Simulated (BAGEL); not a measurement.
**Si2NH5F (SMILES N[Si](F)[SiH3]): ROHF/6-31G(d) (density fitting with qzvpp-jkfit, spherical functions)**

What is the vertical doublet–quartet gap of Si2NH5F at ROHF/6-31G* (density fitting with qzvpp-jkfit, spherical functions)? 

The calculation is run with BAGEL 1.2.2.

5 further runs of the same task are left out: 2 that didn't finish, 3 set aside as unsound or not needed.

## Step 1: The molecule

Si2NH5F has 9 atoms, charge 0, and is taken as a doublet. SMILES: `N[Si](F)[SiH3]`. Geometry: relaxed at PBE0-D4/def2-TZVP. This is one conformer, not always the lowest.

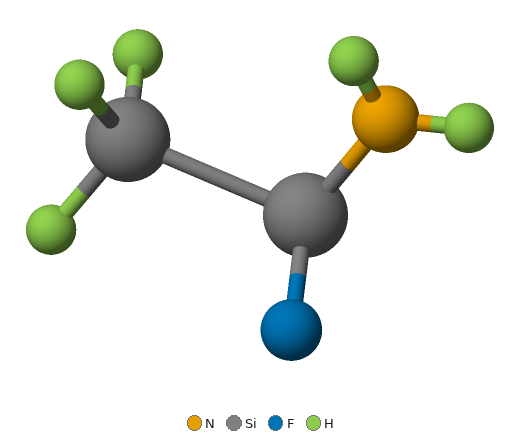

Viewed from a chosen angle; nitrogen amber, silicon grey, fluorine blue, hydrogen green.

## Step 2: The energy at ROHF/6-31G(d) (density fitting with qzvpp-jkfit, spherical functions)

Contents of job.json:

```json
{ "bagel" : [

{
  "title" : "molecule",
  "basis" : "6-31gs.json",
  "df_basis" : "qzvpp-jkfit",
  "angstrom" : "true",
  "geometry" : [
    { "atom" : "N", "xyz" : [   -0.977000,    1.372900,   -0.683600 ] },
    { "atom" : "Si", "xyz" : [   -0.847900,   -0.322400,   -0.578100 ] },
    { "atom" : "F", "xyz" : [   -0.495500,   -1.010700,   -1.997200 ] },
    { "atom" : "Si", "xyz" : [    0.823900,   -0.883000,    0.969100 ] },
    { "atom" : "H", "xyz" : [   -1.742300,    1.833700,   -1.147400 ] },
    { "atom" : "H", "xyz" : [   -0.198200,    1.993200,   -0.528800 ] },
    { "atom" : "H", "xyz" : [    1.132000,   -2.331800,    0.856500 ] },
    { "atom" : "H", "xyz" : [    2.078500,   -0.103500,    0.756900 ] },
    { "atom" : "H", "xyz" : [    0.315000,   -0.594800,    2.335600 ] }
  ]
},
{ "title" : "rohf", "nopen" : 1 },
{ "title" : "print", "file" : "orbitals.molden", "orbitals" : "true" }

]}
```

The basis set 6-31G* is read from a file made from the Basis Set Exchange's data (not shown).

Started as:

```sh
$ BAGEL_NUM_THREADS=1 BAGEL job.json > job.out
```

Log:

```text
* using 1 threads per process

  ===============================================================
  ===============================================================

  *** Geometry ***

  { "atom" : "N", "xyz" : [     -1.846262,      2.594405,     -1.291817 ] },
  { "atom" : "Si", "xyz" : [     -1.602299,     -0.609248,     -1.092451 ] },
  { "atom" : "F", "xyz" : [     -0.936359,     -1.909946,     -3.774161 ] },
  { "atom" : "Si", "xyz" : [      1.556945,     -1.668628,      1.831334 ] },
  { "atom" : "H", "xyz" : [     -3.292470,      3.465191,     -2.168272 ] },
  { "atom" : "H", "xyz" : [     -0.374544,      3.766602,     -0.999287 ] },
  { "atom" : "H", "xyz" : [      2.139170,     -4.406463,      1.618550 ] },
  { "atom" : "H", "xyz" : [      3.927796,     -0.195587,      1.430334 ] },
  { "atom" : "H", "xyz" : [      0.595264,     -1.124009,      4.413644 ] },

  Number of auxiliary basis functions:      500

  Since a DF basis is specified, we compute 2- and 3-index integrals:
    o Being stored without compression. Storage requirement is 0.022 GB

  Number of basis functions:       74
  Number of electrons      :       49

    * METHOD: MOLECULE                             0.27

  *** Open-shell HF ***

  === Nuclear Repulsion ===
   214.4778045445

      * DIIS with orbital gradients will be used.

  === ROHF iteration (6-31gs.json) ===
      0       -734.39480448          0.04630824           0.12
      1       -734.57369886          0.02847460           0.12
      2       -734.63220657          0.01693412           0.12
      3       -734.66309547          0.00139353           0.12
      4       -734.66411394          0.00050450           0.12
      5       -734.66435948          0.00025019           0.12
      6       -734.66441248          0.00006334           0.12
      7       -734.66444144          0.00001701           0.12
      8       -734.66444868          0.00000611           0.12
      9       -734.66444980          0.00000176           0.12
     10       -734.66445016          0.00000066           0.13
     11       -734.66445027          0.00000033           0.13
     12       -734.66445030          0.00000011           0.13
     13       -734.66445032          0.00000005           0.12
     14       -734.66445032          0.00000002           0.12
     15       -734.66445032          0.00000001           0.12
    * SCF iteration converged.

    * S^2 (ROHF) is 0.7500

    * Permanent dipole moment:
           (    0.169100,    -0.757422,    -0.282756) a.u.

    * METHOD: ROHF                                 2.14

    * METHOD: PRINT                                0.01

  ===============================================================
```

Run time: 2.5 s. Hardware: 1 thread of Arm Neoverse V1, shared host; peak memory 0.11 GiB.

## Step 3: The quartet, same level

Contents of calc.json:

```json
{ "bagel" : [

{
  "title" : "molecule",
  "basis" : "6-31gs.json",
  "df_basis" : "qzvpp-jkfit",
  "angstrom" : "true",
  "geometry" : [
    { "atom" : "N", "xyz" : [      -0.977000,       1.372900,      -0.683600 ] },
    { "atom" : "Si", "xyz" : [      -0.847900,      -0.322400,      -0.578100 ] },
    { "atom" : "F", "xyz" : [      -0.495500,      -1.010700,      -1.997200 ] },
    { "atom" : "Si", "xyz" : [       0.823900,      -0.883000,       0.969100 ] },
    { "atom" : "H", "xyz" : [      -1.742300,       1.833700,      -1.147400 ] },
    { "atom" : "H", "xyz" : [      -0.198200,       1.993200,      -0.528800 ] },
    { "atom" : "H", "xyz" : [       1.132000,      -2.331800,       0.856500 ] },
    { "atom" : "H", "xyz" : [       2.078500,      -0.103500,       0.756900 ] },
    { "atom" : "H", "xyz" : [       0.315000,      -0.594800,       2.335600 ] }
  ]
},

{
  "title" : "rohf",
  "nopen" : 3
},

{
  "title" : "print",
  "file" : "orbitals.molden",
  "orbitals" : "true"
}

]}
```

The basis set 6-31G* is read from a file made from the Basis Set Exchange's data (not shown).

Started as:

```sh
$ BAGEL_NUM_THREADS=1 BAGEL calc.json > calc.out
```

Log:

```text
* using 1 threads per process

  ===============================================================
  ===============================================================

  *** Geometry ***

  { "atom" : "N", "xyz" : [     -1.846262,      2.594405,     -1.291817 ] },
  { "atom" : "Si", "xyz" : [     -1.602299,     -0.609248,     -1.092451 ] },
  { "atom" : "F", "xyz" : [     -0.936359,     -1.909946,     -3.774161 ] },
  { "atom" : "Si", "xyz" : [      1.556945,     -1.668628,      1.831334 ] },
  { "atom" : "H", "xyz" : [     -3.292470,      3.465191,     -2.168272 ] },
  { "atom" : "H", "xyz" : [     -0.374544,      3.766602,     -0.999287 ] },
  { "atom" : "H", "xyz" : [      2.139170,     -4.406463,      1.618550 ] },
  { "atom" : "H", "xyz" : [      3.927796,     -0.195587,      1.430334 ] },
  { "atom" : "H", "xyz" : [      0.595264,     -1.124009,      4.413644 ] },

  Number of auxiliary basis functions:      500

  Since a DF basis is specified, we compute 2- and 3-index integrals:
    o Being stored without compression. Storage requirement is 0.022 GB

  Number of basis functions:       74
  Number of electrons      :       49

    * METHOD: MOLECULE                             0.26

  *** Open-shell HF ***

  === Nuclear Repulsion ===
   214.4778045445

      * DIIS with orbital gradients will be used.

  === ROHF iteration (6-31gs.json) ===
      0       -734.04469687          0.04596299           0.13
      1       -734.20363634          0.03846966           0.13
      2       -734.29149772          0.02669308           0.13
      3       -734.38058342          0.00251322           0.13
      4       -734.38414868          0.00156540           0.13
      5       -734.38589328          0.00088868           0.13
      6       -734.38715861          0.00073280           0.13
      7       -734.38823520          0.00062450           0.13
      8       -734.38946114          0.00045437           0.13
      9       -734.39025372          0.00033318           0.13
     10       -734.39081020          0.00025078           0.13
     11       -734.39097447          0.00023052           0.13
     12       -734.39127087          0.00023130           0.13
     13       -734.39140750          0.00022847           0.13
     14       -734.39149361          0.00022804           0.13
     15       -734.39182001          0.00022833           0.13
     16       -734.39183080          0.00022676           0.13
     17       -734.39207971          0.00022481           0.13
     18       -734.39190785          0.00022721           0.13
     19       -734.39204983          0.00022734           0.13
     20       -734.39221366          0.00022359           0.13
     21       -734.39251175          0.00021996           0.12
     22       -734.39360444          0.00021887           0.13
     23       -734.39204694          0.00032188           0.13
     24       -734.39449787          0.00033025           0.13
     25       -734.39410390          0.00017361           0.13
     26       -734.39507848          0.00040599           0.13
     27       -734.39513106          0.00027680           0.13
     28       -734.39466398          0.00018590           0.13
     29       -734.39534250          0.00036412           0.13
     30       -734.39538682          0.00017370           0.13
     31       -734.39537995          0.00005985           0.13
     32       -734.39544898          0.00008136           0.13
     33       -734.39546892          0.00003236           0.13
     34       -734.39548409          0.00002454           0.13
     35       -734.39548961          0.00000894           0.13
     36       -734.39548951          0.00000506           0.13
     37       -734.39548884          0.00000253           0.13
     38       -734.39548881          0.00000198           0.13
     39       -734.39548874          0.00000129           0.12
     40       -734.39548883          0.00000092           0.12
     41       -734.39548891          0.00000063           0.13
     42       -734.39548893          0.00000043           0.13
     43       -734.39548897          0.00000022           0.13
     44       -734.39548899          0.00000013           0.13
     45       -734.39548899          0.00000009           0.13
     46       -734.39548898          0.00000007           0.13
     47       -734.39548898          0.00000005           0.13
     48       -734.39548898          0.00000005           0.13
     49       -734.39548898          0.00000004           0.13
     50       -734.39548898          0.00000004           0.13
     51       -734.39548898          0.00000003           0.13
     52       -734.39548898          0.00000002           0.13
     53       -734.39548898          0.00000002           0.13
     54       -734.39548898          0.00000001           0.13
     55       -734.39548898          0.00000001           0.13
    * SCF iteration converged.

    * S^2 (ROHF) is 3.7500

    * Permanent dipole moment:
           (    0.073360,    -0.766874,    -0.298063) a.u.

    * METHOD: ROHF                                 7.38

    * METHOD: PRINT                                0.01

  ===============================================================
```

Wall time 7.8 s (1 thread of Arm Neoverse V1, shared host); peak memory 0.11 GiB.

## Step 4: What came out

At ROHF/6-31G* (density fitting with qzvpp-jkfit, spherical functions):

```
                                        quantity          value
                           doublet: total energy  -734.66445 Eh
                          doublet: dipole moment         2.10 D
                                   doublet: ⟨S²⟩          0.750
                           quartet: total energy  -734.39549 Eh
                          quartet: dipole moment         2.10 D
                                   quartet: ⟨S²⟩          3.750
vertical energy of the quartet above the doublet       7.319 eV
```

What this shows: At this shape the quartet lies 7.32 eV (706 kJ/mol) above the doublet.
